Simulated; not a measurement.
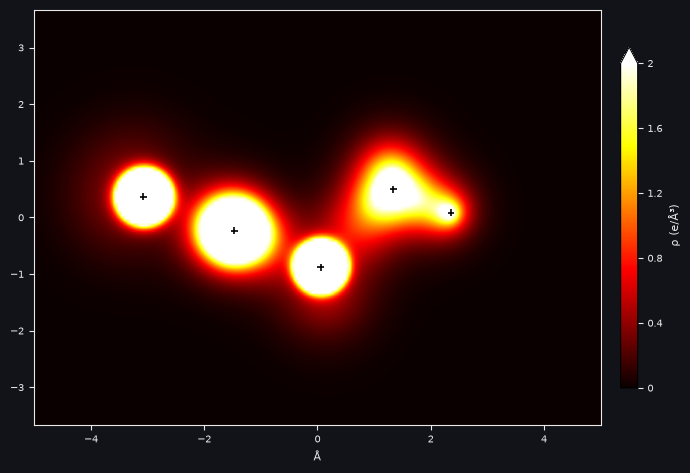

The electron density on a plane through atoms (crosses mark nuclei in the plane).

All numbers below come from isolated molecule in a Gaussian basis; Kohn-Sham density functional theory, functional PBE0.

Candidates:
A. CH4AgAl
B. CH4AlOSi (doublet)
C. C3H5FMg

Which system is this?

Answer. Candidate B: CH4AlOSi on the plane of atoms C1, Si4 and O3, which holds C, Al, O, Si and H. Si–O (1.66 Å): the density is about 1.1 e/Å³ at the midpoint. Al–O (1.72 Å): the density is about 0.82 e/Å³ at the midpoint.

Cost: 3 timed runs behind this (inputs of 7 to 10 atoms) took 5.4 to 10 s of wall time each, on 1 to 2 threads of Arm Neoverse V1 or Arm Neoverse V2. The hosts were shared with other jobs. The program was a development build.
